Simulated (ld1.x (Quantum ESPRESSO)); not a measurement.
# Pseudopotential generation for europium: ultrasoft, PBEsol

Task: generate the file, and judge it by its errors in other configurations, its logarithmic derivatives, its ghosts and its cutoff.

Method: ld1.x (Quantum ESPRESSO) 7.5, PBEsol, scalar-relativistic.

15 further runs of the same task are left out: 8 that didn't finish, 7 set aside as unsound or not needed.

## (1) Settings

The settings as typed:

* element: europium (Eu, Z = 63)
* type: ultrasoft
* frozen core: [Kr] 4d10
* valence charge: 17
* reference configuration: 4f7 5s2 5p6 5d0 6s2 6p0
* partial waves: 5s (bound): rcut 1.90, rcutus 2.20 bohr; 6s (bound): rcut 1.90, rcutus 2.20 bohr; 5p (bound): rcut 2.15, rcutus 2.40 bohr; 6p (bound, empty): rcut 2.15, rcutus 2.40 bohr; 5d (bound, empty): rcut 2.00, rcutus 2.50 bohr; 5d channel at 0.2 Ry: rcut 2.00, rcutus 2.50 bohr; 4f (bound): rcut 0.65, rcutus 0.75 bohr; 4f channel at 0.95 Ry: rcut 0.65, rcutus 0.75 bohr
* local potential: all-electron potential smoothed inside 1.70 bohr (lloc = -1)
* core correction: a·sin(br)/r model core, default radius (core density twice the valence density)
* augmentation charge: PSQ, radius 0.65 bohr

The nodes and maxima of the atom's own shells, from an earlier all-electron run, set the scale for the radii.

All-electron outer shells of the reference configuration (PBEsol, scalar-relativistic, ld1.x):

```
shell  level (eV)  outermost node (bohr)  outermost maximum (bohr)
   4p     -258.03                   0.30                      0.55
   4d     -134.71                   0.27                      0.57
   5s      -44.70                   0.67                      1.23
   5p      -23.79                   0.72                      1.41
   6s       -3.64                   1.67                      3.60
   4f       -2.76                      –                      0.60
   5d       -1.57                   0.82                      2.16
   6p       -1.18                   2.02                      4.86
```

## (2) Generation

Eu.in

```
 &input
   title='Eu', zed=63., rel=1, dft='PBESOL', iswitch=3,
   config='[Xe] 4f7 5d0 6s2 6p0',
   nld=4, rlderiv=2.70, eminld=-5.0, emaxld=5.0, deld=0.02
 /
 &inputp
   pseudotype=3, tm=.true., lloc=-1, rcloc=1.70,
   nlcc=.true.,
   which_augfun='PSQ', rmatch_augfun=0.65,
   file_pseudopw='Eu.UPF', file_wfcaegen='ae.wfc', file_wfcncgen='nc.wfc', file_beta='beta', file_chi='chi', file_wfcusgen='us.wfc'
 /
8
5S  1  0   2.00   0.00  1.90  2.20  0.0
6S  2  0   2.00   0.00  1.90  2.20  0.0
5P  2  1   6.00   0.00  2.15  2.40  0.0
6P  3  1   0.00   0.00  2.15  2.40  0.0
5D  3  2   0.00   0.00  2.00  2.50  0.0
5D  3  2   0.00   0.20  2.00  2.50  0.0
4F  4  3   7.00   0.00  0.65  0.75  0.0
4F  4  3   0.00   0.95  0.65  0.75  0.0
 &test
   configts(1)='4f7 5s2 5p6 5d0 6s2 6p0'
 /
```

On the command line:

```sh
ld1.x < Eu.in > Eu.out
```

Output in Eu.out (without the banner and most projector matrices):

```text
     Program LD1 v.7.5
     --------------------------- All-electron run ----------------------------

     Eu
     scalar relativistic calculation

     atomic number is 63.00
     dft =PBESOL   lsd =0 sic =0 latt =0  beta=0.20 tr2=1.0E-14
     Exchange-correlation= PBESOL
                           (   1   4  10   8   0   0   0)
     mesh =1261 r(mesh) = 100.16965 a.u. xmin = -7.00 dx = 0.01250
     1 Ry =  13.60569312 eV, c = 137.03599908

     n l     nl                  e(Ry)          e(Ha)          e(eV)
     1 0     1S 1( 2.00)     -3553.7309     -1776.8654    -48350.9715
     2 0     2S 1( 2.00)      -583.5895      -291.7948     -7940.1398
     2 1     2P 1( 6.00)      -520.0039      -260.0019     -7075.0130
     3 0     3S 1( 2.00)      -128.4046       -64.2023     -1747.0340
     3 1     3P 1( 6.00)      -108.6199       -54.3100     -1477.8492
     4 0     4S 1( 2.00)       -25.4729       -12.7365      -346.5767
     4 1     4P 1( 6.00)       -18.9645        -9.4823      -258.0254
     3 2     3D 1(10.00)       -82.1628       -41.0814     -1117.8816
     5 0     5S 1( 2.00)        -3.2852        -1.6426       -44.6975
     5 1     5P 1( 6.00)        -1.7487        -0.8743       -23.7917
     4 2     4D 1(10.00)        -9.9012        -4.9506      -134.7128
     4 3     4F 1( 7.00)        -0.2026        -0.1013        -2.7562
     5 2     5D 1( 0.00)        -0.1157        -0.0579        -1.5748
     6 0     6S 1( 2.00)        -0.2676        -0.1338        -3.6408
     6 1     6P 1( 0.00)        -0.0867        -0.0433        -1.1793

     final scf error:  7.2E-15 reached in  32 iterations

     Etot =  -21680.610364 Ry,  -10840.305182 Ha, -294979.731335 eV

     Ekin =   23227.303023 Ry,   11613.651512 Ha,  316023.557008 eV
     Encl =  -52855.098254 Ry,  -26427.549127 Ha, -719130.246825 eV
     Eh   =    8423.628362 Ry,    4211.814181 Ha,  114609.302478 eV
     Exc  =    -476.443496 Ry,    -238.221748 Ha,   -6482.343996 eV

     normalization and overlap integrals

     s(1S/1S) =  1.000000  <r> =   0.0223  <r2> =    0.0007  r(max) =   0.0142
     s(2S/2S) =  1.000000  <r> =   0.0951  <r2> =    0.0107  r(max) =   0.0806
     s(2P/2P) =  1.000000  <r> =   0.0839  <r2> =    0.0086  r(max) =   0.0652
     s(3S/3S) =  1.000000  <r> =   0.2497  <r2> =    0.0712  r(max) =   0.2304
     s(3P/3P) =  1.000000  <r> =   0.2481  <r2> =    0.0713  r(max) =   0.2247
     s(4S/4S) =  1.000000  <r> =   0.5662  <r2> =    0.3618  r(max) =   0.5256
     s(4P/4P) =  1.000000  <r> =   0.5996  <r2> =    0.4089  r(max) =   0.5526
     s(3D/3D) =  1.000000  <r> =   0.2260  <r2> =    0.0600  r(max) =   0.1839
     s(5S/5S) =  1.000000  <r> =   1.3804  <r2> =    2.1459  r(max) =   1.2298
     s(5P/5P) =  1.000000  <r> =   1.6302  <r2> =    3.0283  r(max) =   1.4111
     s(4D/4D) =  1.000000  <r> =   0.6543  <r2> =    0.4971  r(max) =   0.5737
     s(4F/4F) =  1.000001  <r> =   0.9775  <r2> =    1.3478  r(max) =   0.5956
     s(5D/5D) =  1.000000  <r> =   3.3501  <r2> =   14.2201  r(max) =   2.1584
     s(6S/6S) =  1.000000  <r> =   4.2464  <r2> =   20.4952  r(max) =   3.6034
     s(6P/6P) =  1.000000  <r> =   5.9634  <r2> =   41.0214  r(max) =   4.8640

     ------------------------ End of All-electron run ------------------------

     --------------------- Generating US pseudopotential ---------------------

      Generating local potential from pseudized AE potential:
      Matching radius rcloc =   1.7000

      Local pseudo, rcloc= 1.702 Estimated cut-off energy=     8.61 Ry

      Computing core charge for nlcc:

       r > 0.87 : true rho core
       r < 0.87 : rho core = a sin(br)/r    a=  34.85  b=   3.07

      Integrated core pseudo-charge :  13.01
      Wfc-us  5S rcutus= 2.186  Estimated cut-off energy=    11.49 Ry
      Wfc-us  6S rcutus= 2.186  Estimated cut-off energy=    23.03 Ry
      Wfc-us  5P rcutus= 2.415  Estimated cut-off energy=    14.45 Ry
      Wfc-us  6P rcutus= 2.415  Estimated cut-off energy=    26.06 Ry
      Wfc-us  5D rcutus= 2.477  Estimated cut-off energy=    18.26 Ry
      Wfc-us  5D rcutus= 2.477  Estimated cut-off energy=    19.06 Ry
      Wfc-us  4F rcutus= 0.746  Estimated cut-off energy=   276.93 Ry
      Wfc-us  4F rcutus= 0.746  Estimated cut-off energy=   280.47 Ry

     Q pseudized with Bessel functions
     Expected ecutrho=    1257.1936 due to l1=  3   l2=  3

     ------------------- End of pseudopotential generation -------------------

     [... the all-electron block is printed once more ...]


     Computing logarithmic derivative in   2.68622
     Computing logarithmic derivative in   2.68622
     Computing the partial wave expansion
     R is outside the sphere for l=    0 j= 0.00
     R is outside the sphere for l=    0 j= 0.00
     R is outside the sphere for l=    1 j= 0.00
     R is outside the sphere for l=    1 j= 0.00
     R is outside the sphere for l=    2 j= 0.00
     R is outside the sphere for l=    2 j= 0.00
     R is outside the sphere for l=    3 j= 0.00
     R is outside the sphere for l=    3 j= 0.00

     ---------------------- Testing the pseudopotential ----------------------

     Eu
     scalar relativistic calculation

     atomic number is 63.00   valence charge is 17.00
     dft =PBESOL   lsd =0 sic =0 latt =0  beta=0.20 tr2=1.0E-14
     mesh =1261 r(mesh) = 100.16965 xmin = -7.00 dx = 0.01250

     n l     nl             e AE (Ry)        e PS (Ry)    De AE-PS (Ry)
     4 3     4F   1( 7.00)       -0.20258       -0.20255       -0.00003
     1 0     5S   1( 2.00)       -3.28520       -3.28517       -0.00003
     2 1     5P   1( 6.00)       -1.74866       -1.74863       -0.00003
     3 2     5D   1( 0.00)       -0.11575       -0.11573       -0.00001
     2 0     6S   1( 2.00)       -0.26760       -0.26759       -0.00001
     3 1     6P   1( 0.00)       -0.08668       -0.08667       -0.00000

     eps = 4.7E-15  iter =  8

     Etot =  -21680.610364 Ry,  -10840.305182 Ha, -294979.731335 eV
     Etotps =  -223.603674 Ry,    -111.801837 Ha,   -3042.282973 eV

     Ekin =     183.359524 Ry,      91.679762 Ha,    2494.733411 eV
     Encl =    -445.878904 Ry,    -222.939452 Ha,   -6066.491532 eV
     Ehrt =     177.834900 Ry,      88.917450 Ha,    2419.567074 eV
     Ecxc =     -60.444352 Ry,     -30.222176 Ha,    -822.387300 eV
     (Ecc =     -30.734537 Ry,     -15.367269 Ha,    -418.164683 eV)
     Epseu=     -78.474843 Ry,     -39.237421 Ha,   -1067.704627 eV

     ---------------------- End of pseudopotential test ----------------------
```

Wall time 2.9 s (1 thread of Neoverse-V1, shared host). (Generation and the later configuration tests together.)

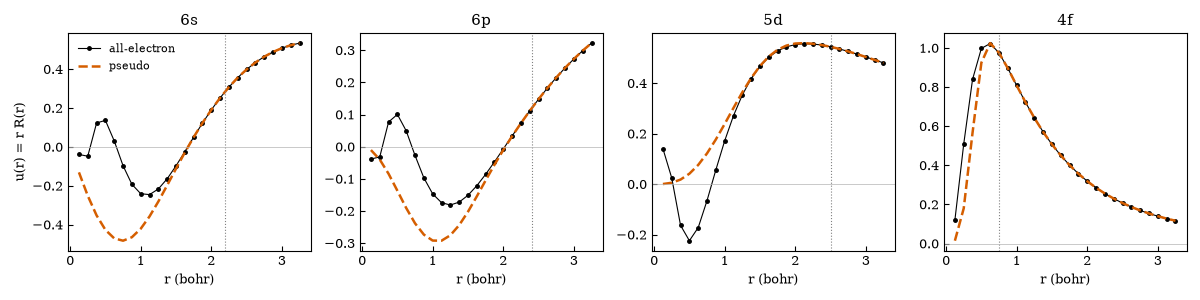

Bound waves of the atom and their pseudo partners (6s, 6p, 5d, 4f), with the matching radii dotted. The curves join 26 sampled radii, too few to resolve the innermost nodes.

(Continued in part 2 of 2.)
